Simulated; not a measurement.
# Si2Ni: relaxing cell and atoms, part 4 of 4

The task, for Si2Ni: 4 runs in a chain (relaxing cell and atoms).

DFT LDA, scalar-relativistic, plane waves, PAW. The steps go on from the part before.

**5. Relaxing cell and atoms**

It takes the final geometry of step 2: the cell is strained.

input.yaml

```yaml
crystal:
  lattice:
    - [3.8404622041, 0.0, 0.0]
    - [-1.920231102, 3.325937831, 0.0]
    - [0.0, 0.0, 9.1575469207]
  atoms:
    - { symbol: Si, position: [0.6666666667, 0.3333333333, 0.0833279405] }
    - { symbol: Ni, position: [0.0, 0.0, 0.1666666667] }
    - { symbol: Si, position: [0.3333333333, 0.6666666667, 0.2500053928] }
    - { symbol: Si, position: [0.0, 0.0, 0.4166612738] }
    - { symbol: Ni, position: [0.3333333333, 0.6666666667, 0.5] }
    - { symbol: Si, position: [0.6666666667, 0.3333333333, 0.5833387262] }
    - { symbol: Si, position: [0.3333333333, 0.6666666667, 0.7499946072] }
    - { symbol: Ni, position: [0.6666666667, 0.3333333333, 0.8333333333] }
    - { symbol: Si, position: [0.0, 0.0, 0.9166720595] }
scf:
  occupations: { method: methfessel_paxton, width: 0.1 }
output:
  forces: true
  stress: true
  eigenvalues: true
  write_density: true
  write_potential: true
  elf: true
  volumetric_format: npy
kpoints:
  mp_grid: { grid: [18, 18, 6] }
hamiltonian:
  xc: lda
relax:
  f_tol: 0.005
  adjacent_minimum: "off"
  cell: { stress_tol: 0.03, fix: [a, b, alpha, beta, gamma] }
```

Launch:

```console
> dft run input.yaml --threads 4 --pin off --max-ram 10240MiB --backend cpu --events-out ev --progress --plain --runs-dir out
```

What it wrote:

```text
Warning: RAYON_NUM_THREADS=4 ignored (pool sized by the plan → 4); use --threads N
Engine: dft, x86_64-unknown-linux-gnu
Pseudopotentials: kind: paw
Pseudopotential: Si, paw, valence charge 4, recommended cutoff 420 eV (normal), Si.paw
Pseudopotential: Ni, paw, valence charge 18, recommended cutoff 420 eV (normal), Ni.paw
Functional definition: SPW92
  exchange = slater_x
  correlation = pw_c
Crystal: 9 atoms, lattice volume = 116.971 Å³
Basis set: ecut = 420 eV, 2263 PW (Γ)
Bands: 48, of which v1, the nominal top of the filled ones, is band 39 counted from 1 (38 counted from 0)
Symmetry: 36 space group operations
Space group: R-3m (ITA 166), of the structure as read, at distance tolerance 4.9e-5 Å
k-points: 202 of 1944
Non-local potential: Si, projectors of the file, l = 0: 2, l = 1: 2, l = 2: 2
Non-local potential: Ni, projectors of the file, l = 0: 3, l = 1: 2, l = 2: 3, l = 3: 1
PAW form: soft (Blöchl's): semilocal exchange-correlation on the pseudo side does not see the compensation charge
PAW frozen core: Si, regenerated for the run's functional, and the local potential with it (the file was generated under x = pbe(κ = 0.804, μ = 0.2195149727645171), c = pbe(β = 0.06672455060314922))
PAW frozen core: Ni, regenerated for the run's functional, and the local potential with it (the file was generated under x = pbe(κ = 0.804, μ = 0.2195149727645171), c = pbe(β = 0.06672455060314922))
PAW one-centre angular grid: Si, 110 points (default); XC on 64 Gauss nodes
PAW one-centre angular grid: Ni, 590 points (default); XC on 64 Gauss nodes
Initial density: superposition of atomic densities (neutral atoms: chi_scale 0, normalization atom), corrected by the library's trained network
Initial wavefunctions: pseudopotential atomic-orbital guess
Functional: x = slater, c = lda
SCF iter   1: F=—  HF=-20976.204372 eV  |F-HF|=—  |Δ(HF+E_count)|=         —  Δρ=1.60e-2  dr2=1.50e-1  ethr=1.77e-3  ⟨swp⟩=7.8  Hψ=42003  notcnv=0  defer=6
preconditioner: auto → Kerker (q_TF=auto, 2.550 Å⁻¹)  [metal: Δε(μ)=0.002 eV  Ē_g=7.506 eV  σ=0.100 eV  W_gap=0.02  n_scr=36 (ndim 8)  ℏωp=25.2 eV  f_vac=0.000  D(μ)=2.52/eV (n_scr^D=10)]
SCF iter   2: F=—  HF=-20976.180376 eV  |F-HF|=—  |Δ(HF+E_count)|=   2.40e-2  S|Δr|=    0.00e0  Δρ=4.40e-3  dr2=1.32e-2  ethr=1.92e-4  ⟨swp⟩=2.1  Hψ=15004  notcnv=0  defer=527
SCF iter   3: F=—  HF=-20976.177694 eV  |F-HF|=—  |Δ(HF+E_count)|=   2.68e-3  S|Δr|=    0.00e0  Δρ=1.33e-3  dr2=2.26e-3  ethr=1.69e-5  ⟨swp⟩=1.4  Hψ=11446  notcnv=0  defer=527
SCF iter   4: F=—  HF=-20976.176748 eV  |F-HF|=—  |Δ(HF+E_count)|=   9.46e-4  S|Δr|=    0.00e0  Δρ=3.15e-4  dr2=2.19e-4  ethr=2.89e-6  ⟨swp⟩=2.3  Hψ=14587  notcnv=0  defer=527
SCF iter   5: F=—  HF=-20976.176672 eV  |F-HF|=—  |Δ(HF+E_count)|=   7.56e-5  S|Δr|=    0.00e0  Δρ=1.90e-4  dr2=3.04e-5  ethr=2.81e-7  ⟨swp⟩=2.0  Hψ=14726  notcnv=0  defer=527
SCF iter   6: F=—  HF=-20976.176667 eV  |F-HF|=—  |Δ(HF+E_count)|=   5.02e-6  S|Δr|=    0.00e0  Δρ=1.14e-4  dr2=9.79e-6  ethr=3.90e-8  ⟨swp⟩=2.0  Hψ=13476  notcnv=0  defer=527
SCF iter   7: F=—  HF=-20976.176666 eV  |F-HF|=—  |Δ(HF+E_count)|=   8.16e-7  S|Δr|=    0.00e0  Δρ=1.86e-5  dr2=2.48e-7  ethr=1.25e-8  ⟨swp⟩=1.8  Hψ=10284  notcnv=0  defer=527
SCF iter   8: F=-20976.176666 eV  HF=-20976.176666 eV  |F-HF|=1.02e-8  |Δ(HF+E_count)|=   9.07e-8  S|Δr|=    0.00e0  Δρ=4.79e-6  dr2=2.27e-8  ethr=1.28e-10  ⟨swp⟩=14.0  Hψ=72047  notcnv=0
SCF 1 converged in 8 iterations: F = -20976.176666 eV  dr2 = 2.27e-8
relax step   1: F+E_penalty+E_count = -20976.17666601 eV  Δ(F+E_penalty+E_count) = +0.000e0 eV  max|allowed force component| = 2.198e-1 eV/Å  Δτ_max = 0.0000 Å  P = -2.804 GPa  Ω = 116.971 Å³  fix = [a, b, alpha, beta, gamma]  reactions: a -5.174, b -5.174 GPa  (8 SCF iters, dr2 threshold 1.00e-7 eV, accepted)
Crystal: 9 atoms, lattice volume = 117.058 Å³
Initial density: handed on by an earlier stage of this run
Initial wavefunctions: those handed on with the density
iter 1 solved again at ethr=3.64e-7 eV; its pass at ethr=3.10e-3 eV (dr2=2.84e-4 eV) is discarded
SCF iter   1: F=—  HF=-20976.184407 eV  |F-HF|=—  |Δ(HF+E_count)|=         —  Δρ=5.91e-4  dr2=3.35e-4  ethr=3.64e-7  ⟨swp⟩=2.6  Hψ=44126  notcnv=0
preconditioner: auto → Kerker (q_TF=auto, 2.550 Å⁻¹)  [metal: Δε(μ)=0.004 eV  Ē_g=7.518 eV  σ=0.100 eV  W_gap=0.03  n_scr=36 (ndim 8)  ℏωp=25.2 eV  f_vac=0.001  D(μ)=2.57/eV (n_scr^D=10)]
SCF iter   2: F=—  HF=-20976.184330 eV  |F-HF|=—  |Δ(HF+E_count)|=   7.68e-5  S|Δr|=    0.00e0  Δρ=3.27e-4  dr2=1.26e-4  ethr=3.64e-7  ⟨swp⟩=1.1  Hψ=9731  notcnv=0
SCF iter   3: F=—  HF=-20976.184286 eV  |F-HF|=—  |Δ(HF+E_count)|=   4.43e-5  S|Δr|=    0.00e0  Δρ=7.18e-5  dr2=4.44e-6  ethr=1.62e-7  ⟨swp⟩=2.0  Hψ=14587  notcnv=0
SCF iter   4: F=-20976.184284 eV  HF=-20976.184285 eV  |F-HF|=5.06e-7  |Δ(HF+E_count)|=   1.28e-6  S|Δr|=    0.00e0  Δρ=2.48e-5  dr2=5.64e-7  ethr=1.15e-9  ⟨swp⟩=11.6  Hψ=87426  notcnv=0
SCF 2 converged in 4 iterations: F = -20976.184284 eV  dr2 = 5.64e-7
relax step   2: F+E_penalty+E_count = -20976.18428437 eV  Δ(F+E_penalty+E_count) = -7.618e-3 eV  max|allowed force component| = 1.317e-1 eV/Å  Δτ_max = 0.0065 Å  P = -2.973 GPa  Ω = 117.058 Å³  energy of the carried Pulay correction = -4.519e-5 eV  fix = [a, b, alpha, beta, gamma]  reactions: a -5.041, b -5.041 GPa  (4 SCF iters, dr2 threshold 9.00e-7 eV, accepted)
Crystal: 9 atoms, lattice volume = 117.193 Å³
iter 1 solved again at ethr=8.26e-7 eV; its pass at ethr=3.10e-3 eV (dr2=6.44e-4 eV) is discarded
SCF iter   1: F=—  HF=-20976.188866 eV  |F-HF|=—  |Δ(HF+E_count)|=         —  Δρ=8.88e-4  dr2=7.51e-4  ethr=8.26e-7  ⟨swp⟩=2.6  Hψ=44579  notcnv=0
preconditioner: auto → Kerker (q_TF=auto, 2.549 Å⁻¹)  [metal: Δε(μ)=0.008 eV  Ē_g=7.509 eV  σ=0.100 eV  W_gap=0.06  n_scr=36 (ndim 8)  ℏωp=25.2 eV  f_vac=0.001  D(μ)=2.56/eV (n_scr^D=10)]
SCF iter   2: F=—  HF=-20976.188696 eV  |F-HF|=—  |Δ(HF+E_count)|=   1.70e-4  S|Δr|=    0.00e0  Δρ=4.89e-4  dr2=2.83e-4  ethr=8.26e-7  ⟨swp⟩=1.1  Hψ=9739  notcnv=0
SCF iter   3: F=—  HF=-20976.188598 eV  |F-HF|=—  |Δ(HF+E_count)|=   9.79e-5  S|Δr|=    0.00e0  Δρ=1.20e-4  dr2=1.21e-5  ethr=3.63e-7  ⟨swp⟩=2.0  Hψ=14572  notcnv=0
SCF iter   4: F=—  HF=-20976.188595 eV  |F-HF|=—  |Δ(HF+E_count)|=   3.39e-6  S|Δr|=    0.00e0  Δρ=3.74e-5  dr2=1.36e-6  ethr=1.55e-8  ⟨swp⟩=2.0  Hψ=14665  notcnv=0
SCF iter   5: F=-20976.188594 eV  HF=-20976.188595 eV  |F-HF|=3.88e-8  |Δ(HF+E_count)|=   1.77e-7  S|Δr|=    0.00e0  Δρ=9.27e-6  dr2=9.72e-8  ethr=1.15e-9  ⟨swp⟩=10.7  Hψ=71537  notcnv=0
SCF 3 converged in 5 iterations: F = -20976.188594 eV  dr2 = 9.72e-8
relax step   3: F+E_penalty+E_count = -20976.18859448 eV  Δ(F+E_penalty+E_count) = -4.310e-3 eV  max|allowed force component| = 1.970e-3 eV/Å  Δτ_max = 0.0097 Å  P = -3.195 GPa  Ω = 117.193 Å³  energy of the carried Pulay correction = -1.146e-4 eV  fix = [a, b, alpha, beta, gamma]  reactions: a -4.825, b -4.825 GPa  (5 SCF iters, dr2 threshold 9.00e-7 eV, accepted)
Crystal: 9 atoms, lattice volume = 117.216 Å³
iter 1 solved again at ethr=1.82e-9 eV; its pass at ethr=3.10e-3 eV (dr2=1.42e-6 eV) is discarded
SCF iter   1: F=—  HF=-20976.188588 eV  |F-HF|=—  |Δ(HF+E_count)|=         —  Δρ=3.88e-5  dr2=1.45e-6  ethr=1.82e-9  ⟨swp⟩=2.1  Hψ=43148  notcnv=0
preconditioner: auto → Kerker (q_TF=auto, 2.549 Å⁻¹)  [metal: Δε(μ)=0.006 eV  Ē_g=7.508 eV  σ=0.100 eV  W_gap=0.05  n_scr=36 (ndim 8)  ℏωp=25.2 eV  f_vac=0.001  D(μ)=2.56/eV (n_scr^D=10)]
SCF iter   2: F=—  HF=-20976.188588 eV  |F-HF|=—  |Δ(HF+E_count)|=   2.96e-7  S|Δr|=    0.00e0  Δρ=1.75e-5  dr2=4.63e-7  ethr=1.82e-9  ⟨swp⟩=1.1  Hψ=9752  notcnv=0
SCF iter   3: F=—  HF=-20976.188588 eV  |F-HF|=—  |Δ(HF+E_count)|=   1.46e-7  S|Δr|=    0.00e0  Δρ=9.22e-6  dr2=8.69e-8  ethr=5.94e-10  ⟨swp⟩=2.4  Hψ=14681  notcnv=0
SCF iter   4: F=—  HF=-20976.188588 eV  |F-HF|=—  |Δ(HF+E_count)|=   2.14e-8  S|Δr|=    0.00e0  Δρ=3.58e-6  dr2=1.65e-8  ethr=1.11e-10  ⟨swp⟩=2.0  Hψ=13937  notcnv=0
SCF iter   5: F=-20976.188588 eV  HF=-20976.188588 eV  |F-HF|=2.44e-10  |Δ(HF+E_count)|=   1.64e-9  S|Δr|=    0.00e0  Δρ=5.72e-7  dr2=5.99e-10  ethr=1.39e-11  ⟨swp⟩=7.0  Hψ=54134  notcnv=0
SCF 4 converged in 5 iterations: F = -20976.188588 eV  dr2 = 5.99e-10
relax step   4: F+E_penalty+E_count = -20976.18858756 eV  Δ(F+E_penalty+E_count) = +6.919e-6 eV  max|allowed force component| = 1.028e-5 eV/Å  Δτ_max = 0.0000 Å  P = -3.225 GPa  Ω = 117.216 Å³  energy of the carried Pulay correction = -1.264e-4 eV  fix = [a, b, alpha, beta, gamma]  reactions: a -4.837, b -4.837 GPa  (5 SCF iters, dr2 threshold 1.09e-8 eV, accepted)
Initial wavefunctions: pseudopotential atomic-orbital guess (no wavefunctions were taken with the density)
iter 1 solved again at ethr=3.35e-6 eV; its pass at ethr=3.10e-3 eV (dr2=2.61e-3 eV) is discarded
SCF iter   1: F=—  HF=-20976.188701 eV  |F-HF|=—  |Δ(HF+E_count)|=         —  Δρ=1.53e-4  dr2=5.78e-7  ethr=3.35e-6  ⟨swp⟩=2.7  Hψ=61653  notcnv=0
eigensolver tolerance schedule: the retry pair's looser diagonalisation over-reported the residual by 4514.56 of it (diagonalisation noise at an unbounded share of the residual, at the tolerance the schedule requests for it); recorded, not acted on — ethr = c·dr2/N_el stays at c = 1.0e-1
SCF iter   2: F=—  HF=-20976.188710 eV  |F-HF|=—  |Δ(HF+E_count)|=   9.06e-6  S|Δr|=    0.00e0  Δρ=7.78e-5  dr2=1.48e-7  ethr=7.41e-10  ⟨swp⟩=3.0  Hψ=21736  notcnv=0
SCF iter   3: F=—  HF=-20976.188715 eV  |F-HF|=—  |Δ(HF+E_count)|=   4.22e-6  S|Δr|=    0.00e0  Δρ=2.71e-6  dr2=5.53e-9  ethr=1.90e-10  ⟨swp⟩=1.0  Hψ=9689  notcnv=0
SCF iter   4: F=—  HF=-20976.188715 eV  |F-HF|=—  |Δ(HF+E_count)|=  8.04e-10  S|Δr|=    0.00e0  Δρ=5.16e-7  dr2=2.18e-10  ethr=7.08e-12  ⟨swp⟩=2.0  Hψ=11956  notcnv=0
SCF iter   5: F=—  HF=-20976.188715 eV  |F-HF|=—  |Δ(HF+E_count)|=  9.46e-11  S|Δr|=    0.00e0  Δρ=1.39e-7  dr2=3.18e-11  ethr=1.00e-12  ⟨swp⟩=8.4  Hψ=53097  notcnv=0
SCF iter   6: F=-20976.188715 eV  HF=-20976.188715 eV  |F-HF|=1.46e-11  |Δ(HF+E_count)|=  2.18e-11  S|Δr|=    0.00e0  Δρ=6.93e-8  dr2=5.29e-12  ethr=1.00e-12  ⟨swp⟩=5.2  Hψ=41450  notcnv=0
SCF 5 converged in 6 iterations: F = -20976.188715 eV  dr2 = 5.29e-12
relax step   5: F+E_penalty+E_count = -20976.18871466 eV  Δ(F+E_penalty+E_count) = -1.271e-4 eV  max|allowed force component| = 2.579e-5 eV/Å  Δτ_max = 0.0000 Å  P = -3.224 GPa  Ω = 117.216 Å³  fix = [a, b, alpha, beta, gamma]  reactions: a -4.839, b -4.839 GPa  stress off target by 5.42e-3 GPa on what of the cell is left free  SCF on the basis re-selected at this cell (its energy is not comparable with the rows above)  (6 SCF iters)
basis re-selected at this cell: Δ(F+E_penalty+E_count) = -1.271e-4 eV, ΔP = +0.001 GPa vs the last step (what re-selecting the basis moved, of the pressure what is left beyond the Pulay correction that the steps carried, after the strain that the cell walked since its last selection, with what the two solves' SCF thresholds leave and, on support functions, any second-order correction that the steps lacked; it is no measure of the basis error at this ecutwfc). This SCF's stress stands 5.42e-3 GPa from its target on what of the cell is left free (relax.cell.stress_tol is 3.00e-2 GPa) and its largest allowed force component is 2.58e-5 eV/Å (relax.f_tol is 5.00e-3 eV/Å): within both
SCF converged after 6 iterations
Stability not checked: this state was not tested for a lower state beside it, because cold or Methfessel-Paxton smearing, or corrected tetrahedra, fill the levels in a way that the test cannot read (fill_not_monotonic; see scf.lower_state_search)
Free energy (F): -20976.188715 eV
Harris-Foulkes:  -20976.188715 eV  (|F-HF|=1.46e-11)
Internal energy: -20976.188718 eV  (E = F + TS)
E sigma→0 (E₀):  -20976.188716 eV
Entropy (-TS):   0.000004 eV (0.000 meV/atom)
Fermi energy:    13.176179 eV
--- Per-component energies (eV) ---
  E_band       = -1031.567592
  E_kinetic    = 1117.696514
  E_local      = -14697.538673  (includes V_loc(G=0)·N_el)
  E_nonlocal   = 2055.728751
  E_hartree    = 6349.256511
  E_xc         = -596.980739
  E_vxc        = -630.435460  (∫ρ·V_xc dr)
  E_paw        = -7595.295268  (= ΣΔE_a)
  E_vpaw       = -1575.533412  (= ΣTr[D̂ρ^β])
  E_aug_tail   = 0.001394  (compensation charges beyond the density's cutoff)
  E_ewald      = -7610.865553
  E_core_change = 1.808346  (= ΣΔE_core)
  E_smearing   = 0.000004  (= −TS)
  E_closure    = -0.000000  (closes the sum)
  Σ components = -20976.188715   (vs F -20976.188715, Δ=0.00e0)
--- Forces (eV/Å), atoms counted from 1 ---
  atom   1  Si    -0.00000000     0.00000000    -0.00002579
  atom   2  Ni     0.00000000    -0.00000000    -0.00000000
  atom   3  Si     0.00000000    -0.00000000     0.00002579
  atom   4  Si    -0.00000000     0.00000000    -0.00002579
  atom   5  Ni    -0.00000000    -0.00000000     0.00000000
  atom   6  Si     0.00000000    -0.00000000     0.00002579
  atom   7  Si    -0.00000000     0.00000000    -0.00002579
  atom   8  Ni    -0.00000000    -0.00000000     0.00000000
  atom   9  Si     0.00000000    -0.00000000     0.00002579
  max |Σ_I F_I| component: 1.23e-17 eV/Å
--- Stress (GPa, compression-positive) ---
       -4.838935       0.000000      -0.000000
       -0.000000      -4.838935       0.000000
       -0.000000       0.000000       0.005419
  P = ⅓ Tr σ = -3.2242 GPa (-32.242 kbar)
--- Band table (eV; the first three rows and the last of 202) ---
  k-point 0: bands = ["-90.6619", "-90.6619", "-90.6619", "-51.4965", "-51.4965", "-51.4965", "-51.4965", "-51.4964", "-51.4964", "-51.4882", "-51.4882", "-51.4874", "-0.7278", "0.9397", "0.9397", "5.3003", "5.3003", "7.8679", "7.8679", "7.9624", "8.2151", "8.2151", "8.2151", "8.2151", "9.5879", "9.5879", "9.5879", "9.5879", "9.6184", "9.6184", "9.9612", "9.9612", "12.3553", "12.3553", "12.3553", "12.3553", "12.8508", "14.4253", "14.4253", "14.8556", "14.8556", "15.1004", "15.1641", "15.1641", "15.1641", "15.1641", "15.3081", "15.3081"]
  k-point 1: bands = ["-90.6619", "-90.6619", "-90.6619", "-51.4966", "-51.4966", "-51.4965", "-51.4965", "-51.4964", "-51.4964", "-51.4884", "-51.4880", "-51.4874", "-0.6802", "0.4415", "1.5104", "4.5363", "6.0252", "7.8721", "7.8830", "7.8830", "8.1510", "8.1510", "8.2568", "8.2568", "9.5365", "9.5365", "9.6083", "9.6083", "9.6139", "9.6780", "9.6780", "10.4720", "11.9956", "11.9956", "12.7666", "12.7666", "12.8707", "14.2168", "14.3682", "14.5350", "14.5350", "14.5643", "14.9989", "14.9989", "15.4051", "15.4051", "15.6375", "15.6375"]
  k-point 2: bands = ["-90.6619", "-90.6619", "-90.6619", "-51.4966", "-51.4966", "-51.4965", "-51.4965", "-51.4964", "-51.4964", "-51.4885", "-51.4879", "-51.4875", "-0.5377", "0.0259", "2.1259", "3.7914", "6.6695", "7.6121", "7.9264", "7.9264", "8.0721", "8.0721", "8.2778", "8.2778", "9.4142", "9.5282", "9.5282", "9.5817", "9.5817", "9.7732", "9.7732", "11.1505", "11.7357", "11.7357", "12.6938", "13.1993", "13.1993", "13.6951", "13.9604", "14.0849", "14.0849", "14.6354", "14.9041", "14.9041", "15.6914", "15.7128", "15.7128", "16.0157"]
  k-point 201: bands = ["-90.6619", "-90.6619", "-90.6619", "-51.4971", "-51.4971", "-51.4971", "-51.4969", "-51.4969", "-51.4969", "-51.4878", "-51.4878", "-51.4878", "3.5057", "3.5057", "3.5057", "3.7948", "3.7948", "3.7948", "7.0734", "7.0734", "7.0734", "7.1411", "7.1411", "7.1411", "8.9597", "8.9597", "8.9597", "9.4960", "9.4960", "9.4960", "9.7136", "9.7136", "9.7136", "10.1801", "10.1801", "10.1801", "10.9154", "10.9154", "10.9154", "15.0247", "15.0247", "15.0247", "15.4688", "15.4688", "15.4688", "18.6638", "18.6638", "18.6638"]
--- Relaxed structure (4 steps of the walk, 4 accepted, 1 SCFs on fresh bases) ---
  F+E_penalty+E_count = -20976.18871466 eV   max|allowed force component| = 2.579e-5 eV/Å   (the final SCF, on the basis selected at the relaxed cell)
  cell:  # Å, volume = 117.2160 Å³
    - [3.84046220408581, -2.886753991153126e-11, 5.043008386399905e-127]
    - [-1.920231102017905, 3.3259378310267227, -1.0656014587118342e-126]
    - [1.2025007268698616e-126, -2.2397340056972e-126, 9.176760655485163]
  atoms:
    - { symbol: Si, position: [0.6666666666666665, 0.3333333333333333, 0.08509312218628808] }
    - { symbol: Ni, position: [5.307304351713871e-35, 5.290211794499214e-35, 0.16666666666666669] }
    - { symbol: Si, position: [0.3333333333333333, 0.6666666666666667, 0.24824021114704523] }
    - { symbol: Si, position: [3.281200206439954e-34, 2.9096164869777106e-34, 0.41842645551962143] }
    - { symbol: Ni, position: [0.3333333333333333, 0.6666666666666667, 0.49999999999999994] }
    - { symbol: Si, position: [0.6666666666666665, 0.3333333333333333, 0.5815735444803786] }
    - { symbol: Si, position: [0.3333333333333333, 0.6666666666666667, 0.7517597888529548] }
    - { symbol: Ni, position: [0.6666666666666665, 0.3333333333333333, 0.8333333333333334] }
    - { symbol: Si, position: [-3.885660941917347e-34, -3.8461269532983115e-34, 0.914906877813712] }
```

It took 71 s on 4 threads of Intel Xeon Platinum 8175M at 2.50GHz (Skylake/Cascade Lake), shared host; peak memory 1.1 GiB.

Relaxation path:

```csv
step,E - E(step 1) (eV/cell),largest force component (eV/Å),pressure (GPa),volume (Å³)
1,0.0000,0.2198,-2.80,116.97
2,-0.0076,0.1317,-2.97,117.06
3,-0.0119,0.0020,-3.19,117.19
4,-0.0119,0.0000,-3.23,117.22
5,-0.0120,0.0000,-3.22,117.22
```

Step 1 is the start. Step 5 repeats the geometry before it on a plane-wave basis chosen anew for that cell, so its energy need not be comparable with the rows above.

|  | before | after | change |
| --- | --- | --- | --- |
| a (Å) | 3.840 | 3.840 | 0.0 % |
| b (Å) | 3.840 | 3.840 | 0.0 % |
| c (Å) | 9.158 | 9.177 | +0.2 % |
| volume (Å³/atom) | 13.00 | 13.02 | +0.2 % |
| shortest distance (Å) | 2.289 | 2.310 | +0.9 % |
| space group (0.01 Å) | R-3m | R-3m | same |

Forces and stress were held to the start's 36 operations: a distortion of lower symmetry was not tested.

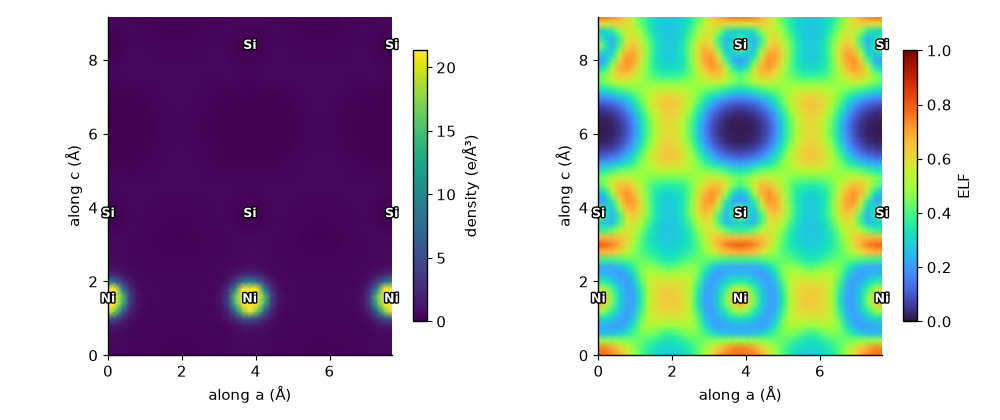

Density (left) and ELF (right) in a lattice plane of the grid's cell (edges 3.84 and 9.18 Å, at 0.000 of the third edge), which holds Ni and Si. Only atoms in the plane are labelled; the density scale stops at 21.34 e/Å³. Both are smooth fields of the valence electrons: close to the nuclei they are not physical.

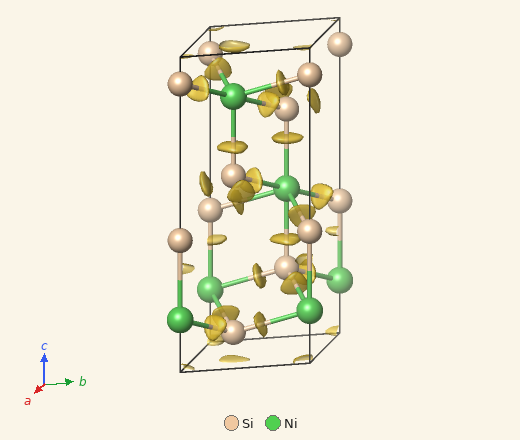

Surface of ELF = 0.73, drawn in one cell.

Outside the cores ELF peaks at 0.79 on the Si–Ni line, 0.8 Å from Si.

**6. Results**

This closing draws on all 4 parts.

| step | volume (Å³/atom) | pressure (GPa) | energy above the lowest (meV/atom) | gap on the mesh (eV) | time |
| --- | --- | --- | --- | --- | --- |
| 2 | 12.77 | 0.0 | 0.0 | 0.00 | 83 s |
| 3 | 12.85 | -1.1 | 0.7 | 0.00 | 54 s |
| 4 | 12.94 | -2.2 | 2.7 | 0.00 | 63 s |
| 5 | 13.02 | -3.2 | 5.9 | 0.00 | 71 s |

| quantity | value |
| --- | --- |
| relaxed cell, step 2 (conventional) | a = 5.351 Å, b = 5.351 Å, c = 5.351 Å, α = 90.00°, β = 90.00°, γ = 90.00° |

**Reading.** Spin polarisation is off in the runs that give these values; a magnetic solution could lie lower.
